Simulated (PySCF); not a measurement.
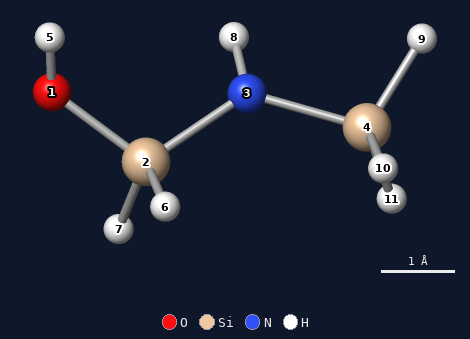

**Figure 1.** The input geometry (ball-and-stick view, seen at a tilt; atoms are numbered from 1 in the order of the input).

**Run report: Si2NH7O, geometry relaxation**

System: Si2NH7O, SMILES O[SiH2]N[SiH3].
Method: PBE0-D3(BJ)/def2-SVPD geometry optimisation, gas phase (PySCF 2.14.0).

Input:
```
{"job": {"xc": "PBE0", "basis": "def2-SVPD", "d3": "d3bj", "grid": 2, "kind": "geom"}, "charge": 0, "multiplicity": 1}
O      1.507559    -1.738725    -1.166951
Si     0.499112    -0.464130    -1.138224
N     -0.091689    -0.240011     0.476416
Si    -0.992292     1.090941     1.115606
H      2.269091    -1.773981    -0.594328
H      1.171992     0.783334    -1.488220
H     -0.513910    -0.892344    -2.094451
H     -0.197595    -1.100084     0.992507
H     -1.051802     0.862696     2.560938
H     -0.252724     2.305805     0.781164
H     -2.347742     1.166499     0.555543
```

The first line tells a small driver script what to run in PySCF; the rest is the geometry in Å.

Run as:
```bash
OMP_NUM_THREADS=1 python <driver script> task.json out
```

What the program printed:
```
step   0  E = -712.59165597  max force = 0.024140
step   1  E = -712.59667317  max force = 0.002646
step   2  E = -712.59706962  max force = 0.001127
step   3  E = -712.59737163  max force = 0.002944
step   4  E = -712.59769842  max force = 0.003891
step   5  E = -712.59824016  max force = 0.003313
step   6  E = -712.59856915  max force = 0.001684
step   7  E = -712.59868626  max force = 0.000653
step   8  E = -712.59869459  max force = 0.000382
optimisation converged
```

Trajectory as extended XYZ (Å, eV, eV/Å), 9 frames, from step=0 to step=8:
```
11
Properties=species:S:1:pos:R:3:forces:R:3 step=0 energy=-19390.60663
O     1.5076   -1.7387   -1.1669    0.8232  -1.2413  -0.1630
Si    0.4991   -0.4641   -1.1382   -0.5244   0.4684   0.5897
N    -0.0917   -0.2400    0.4764    0.1570  -0.1775  -0.2594
Si   -0.9923    1.0909    1.1156    0.2220  -0.2684  -0.0149
H     2.2691   -1.7740   -0.5943    0.2524   0.0346   0.1507
H     1.1720    0.7833   -1.4882    0.1355   0.6085  -0.3031
H    -0.5139   -0.8923   -2.0945   -0.4871   0.0525  -0.4822
H    -0.1976   -1.1001    0.9925   -0.0969  -0.3173   0.1353
H    -1.0518    0.8627    2.5609   -0.1391   0.0925   0.5613
H    -0.2527    2.3058    0.7812    0.1829   0.6044  -0.0901
H    -2.3477    1.1665    0.5555   -0.5254   0.1437  -0.1244
11
Properties=species:S:1:pos:R:3:forces:R:3 step=1 energy=-19390.74315
O     1.5893   -1.7891   -1.1496   -0.0797   0.0729  -0.0442
Si    0.5054   -0.5128   -1.1426   -0.0221   0.0292  -0.0916
N    -0.1659   -0.3110    0.4485    0.0072  -0.0271   0.0385
Si   -0.9715    1.0811    1.1354   -0.1361   0.0736   0.0211
H     2.3678   -1.7237   -0.5921   -0.0027   0.0254   0.0146
H     1.1235    0.7906   -1.5329    0.0164  -0.0092   0.0978
H    -0.5070   -0.8822   -2.1734    0.0646  -0.1097   0.0392
H    -0.3841   -1.1880    0.9165   -0.0071   0.0335  -0.0310
H    -1.0494    0.9138    2.6183    0.0485  -0.0155  -0.0326
H    -0.2181    2.3235    0.7937    0.0535  -0.0687  -0.0259
H    -2.3742    1.2525    0.6301    0.0574  -0.0043   0.0141
11
Properties=species:S:1:pos:R:3:forces:R:3 step=2 energy=-19390.75394
O     1.5969   -1.7638   -1.1529    0.0152   0.0021  -0.0339
Si    0.4878   -0.5133   -1.1373    0.0242   0.0098  -0.0262
N    -0.1840   -0.3333    0.4554   -0.0399  -0.0321  -0.0194
Si   -0.9676    1.0769    1.1277   -0.0087   0.0505   0.0507
H     2.3691   -1.6827   -0.5885   -0.0023   0.0079   0.0096
H     1.0894    0.8059   -1.4935   -0.0119   0.0133   0.0351
H    -0.5017   -0.9103   -2.1766    0.0142  -0.0579   0.0172
H    -0.4080   -1.2092    0.9204   -0.0254   0.0157  -0.0255
H    -1.0361    0.9216    2.6106    0.0110   0.0023   0.0009
H    -0.1680    2.2825    0.7657    0.0165  -0.0101  -0.0136
H    -2.3620    1.2803    0.6209    0.0071  -0.0015   0.0051
11
Properties=species:S:1:pos:R:3:forces:R:3 step=3 energy=-19390.76216
O     1.6237   -1.7351   -1.1440    0.0757  -0.0289  -0.0029
Si    0.4705   -0.5269   -1.1443    0.0380   0.0665   0.0624
N    -0.2240   -0.3489    0.4394   -0.0893  -0.0572  -0.0503
Si   -0.9615    1.0791    1.1299    0.1514   0.0061  -0.0047
H     2.3812   -1.6204   -0.5653   -0.0004  -0.0107   0.0049
H     1.0363    0.8137   -1.4744   -0.0281   0.0169  -0.0445
H    -0.4803   -0.9806   -2.1938   -0.0250  -0.0100   0.0043
H    -0.4644   -1.2233    0.8966   -0.0525  -0.0250   0.0062
H    -1.0131    0.9137    2.6115   -0.0152   0.0084   0.0154
H    -0.1047    2.2419    0.7604   -0.0250   0.0386   0.0079
H    -2.3480    1.3416    0.6360   -0.0295  -0.0048   0.0013
11
Properties=species:S:1:pos:R:3:forces:R:3 step=4 energy=-19390.77105
O     1.6644   -1.6898   -1.1273    0.1049  -0.0134   0.0154
Si    0.4493   -0.5435   -1.1477    0.0455   0.0328   0.1139
N    -0.2800   -0.3797    0.4218   -0.0970  -0.0429  -0.0740
Si   -0.9410    1.0794    1.1275    0.2001  -0.0525  -0.0036
H     2.4019   -1.5320   -0.5329   -0.0019  -0.0254  -0.0008
H     0.9532    0.8249   -1.4636   -0.0347   0.0047  -0.0878
H    -0.4562   -1.0682   -2.2028   -0.0468   0.0271  -0.0099
H    -0.5543   -1.2507    0.8661   -0.0549  -0.0001   0.0063
H    -0.9895    0.9029    2.6076   -0.0279   0.0198   0.0237
H    -0.0189    2.1919    0.7591   -0.0438   0.0500   0.0194
H    -2.3131    1.4195    0.6442   -0.0433  -0.0003  -0.0026
11
Properties=species:S:1:pos:R:3:forces:R:3 step=5 energy=-19390.78579
O     1.7426   -1.5990   -1.0680    0.0896   0.0438   0.0305
Si    0.4184   -0.5817   -1.1643    0.0367   0.0079   0.1466
N    -0.3942   -0.4127    0.3624   -0.0830  -0.0328  -0.0821
Si   -0.8960    1.0781    1.1321    0.1704  -0.1089  -0.0266
H     2.4320   -1.3520   -0.4462    0.0029  -0.0392  -0.0066
H     0.8004    0.8179   -1.5111   -0.0086  -0.0152  -0.1162
H    -0.3919   -1.2523   -2.2129   -0.0720   0.0575  -0.0141
H    -0.7452   -1.2701    0.7775   -0.0374   0.0011   0.0206
H    -0.9490    0.8510    2.6056   -0.0234   0.0244   0.0250
H     0.1310    2.1048    0.7951   -0.0350   0.0572   0.0268
H    -2.2322    1.5707    0.6817   -0.0402   0.0044  -0.0039
11
Properties=species:S:1:pos:R:3:forces:R:3 step=6 energy=-19390.79474
O     1.7880   -1.5342   -1.0240    0.0360   0.0603   0.0267
Si    0.4041   -0.6031   -1.1740    0.0350  -0.0325   0.0866
N    -0.4645   -0.4247    0.3188   -0.0488  -0.0031  -0.0410
Si   -0.8629    1.0697    1.1382    0.0555  -0.0730  -0.0024
H     2.4472   -1.2358   -0.3922    0.0012  -0.0303  -0.0106
H     0.7180    0.7976   -1.5800    0.0052  -0.0177  -0.0694
H    -0.3589   -1.3574   -2.2010   -0.0493   0.0430  -0.0125
H    -0.8689   -1.2687    0.7127   -0.0033   0.0087   0.0033
H    -0.9324    0.8052    2.6059   -0.0052   0.0170   0.0119
H     0.2171    2.0527    0.8377   -0.0115   0.0238   0.0104
H    -2.1709    1.6533    0.7100   -0.0148   0.0038  -0.0030
11
Properties=species:S:1:pos:R:3:forces:R:3 step=7 energy=-19390.79793
O     1.8106   -1.5024   -0.9964   -0.0167   0.0336   0.0107
Si    0.4017   -0.6143   -1.1804    0.0314  -0.0212   0.0176
N    -0.4986   -0.4206    0.2904   -0.0170   0.0073   0.0037
Si   -0.8492    1.0638    1.1460   -0.0036  -0.0058   0.0032
H     2.4570   -1.1806   -0.3636   -0.0010  -0.0109  -0.0057
H     0.6937    0.7746   -1.6401    0.0005  -0.0044  -0.0120
H    -0.3498   -1.4055   -2.1886   -0.0071   0.0092  -0.0035
H    -0.9303   -1.2570    0.6711    0.0061  -0.0081  -0.0082
H    -0.9287    0.7746    2.6092    0.0049   0.0023  -0.0007
H     0.2522    2.0312    0.8723    0.0020  -0.0001  -0.0052
H    -2.1427    1.6909    0.7319    0.0006  -0.0019   0.0000
11
Properties=species:S:1:pos:R:3:forces:R:3 step=8 energy=-19390.79816
O     1.8149   -1.4923   -0.9884   -0.0150   0.0145   0.0026
Si    0.4010   -0.6150   -1.1805    0.0197  -0.0153  -0.0001
N    -0.5080   -0.4223    0.2848   -0.0101   0.0087   0.0071
Si   -0.8469    1.0610    1.1464   -0.0073   0.0024   0.0055
H     2.4575   -1.1673   -0.3536    0.0011  -0.0037  -0.0009
H     0.6874    0.7721   -1.6487   -0.0007  -0.0004  -0.0006
H    -0.3456   -1.4124   -2.1877    0.0013   0.0010  -0.0014
H    -0.9435   -1.2585    0.6613    0.0057  -0.0031  -0.0082
H    -0.9230    0.7698    2.6094    0.0042   0.0013  -0.0008
H     0.2597    2.0225    0.8714    0.0004  -0.0027  -0.0048
H    -2.1377    1.6970    0.7376    0.0007  -0.0026   0.0015
```

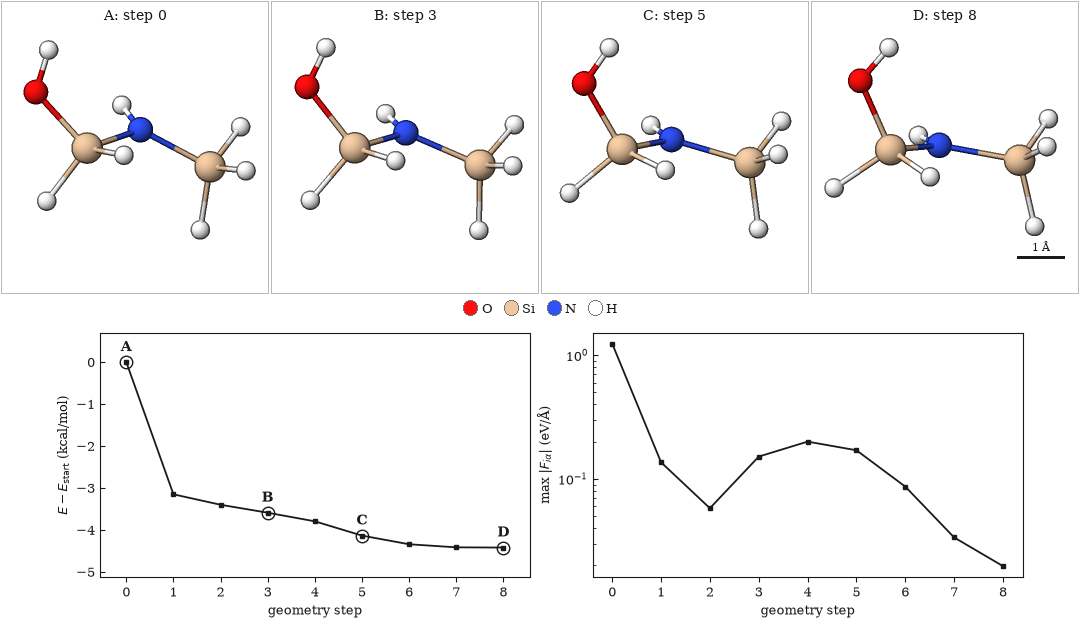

**Figure 2.** Frames of the relaxation (ball-and-stick view, seen at a tilt) above the curves, on which the letters mark them (steps are counted from 0).

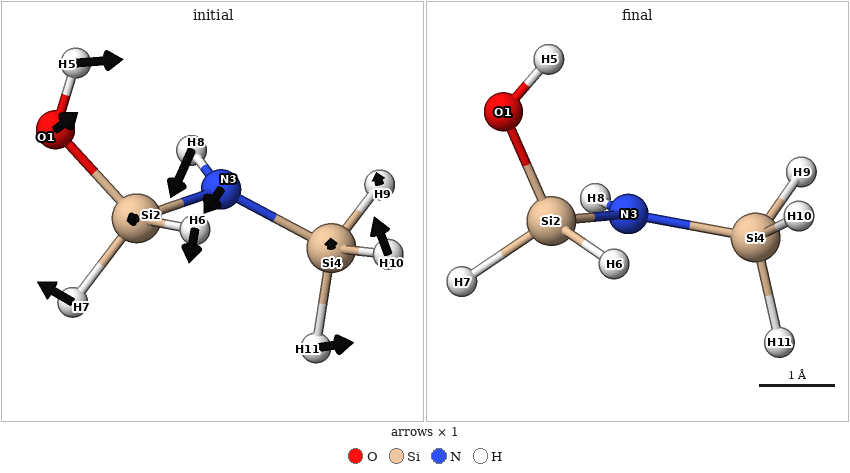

**Figure 3.** Before (left) and after (right) the relaxation, at one scale (ball-and-stick view, seen at a tilt). The black arrows give the displacements, at true length. Over 8 geometry steps the energy falls by 4.42 kcal/mol. The largest force component goes from 1.2 to 0.02 eV/Å. The atom that moves furthest after the best rigid fit is H8 (0.80 Å). By element the largest moves are H 0.80 Å, N 0.48 Å, O 0.46 Å, Si 0.18 Å. Distances before and after: O1–Si2 1.626 → 1.675 Å, Si2–H6 1.460 → 1.492 Å, Si4–H11 1.469 → 1.496 Å, N3–Si4 1.729 → 1.749 Å. Among the angles that change: O1–Si2–N3 109.2° → 113.8°, N3–Si4–H9 105.4° → 109.1°, Si2–O1–H5 120.9° → 117.6°. (Atoms are counted from 1 in the order of the input.)

Key numbers:

- outcome: converged
- total energy: −712.598695 hartree
- dipole moment: 1.26 D
- point group: C1
- hardware: 1 CPU thread, shared host
- wall time: 2.3 min
- peak memory: 0.62 GiB

Hardware used: one thread of Arm Neoverse N1. The machine was shared with other jobs.
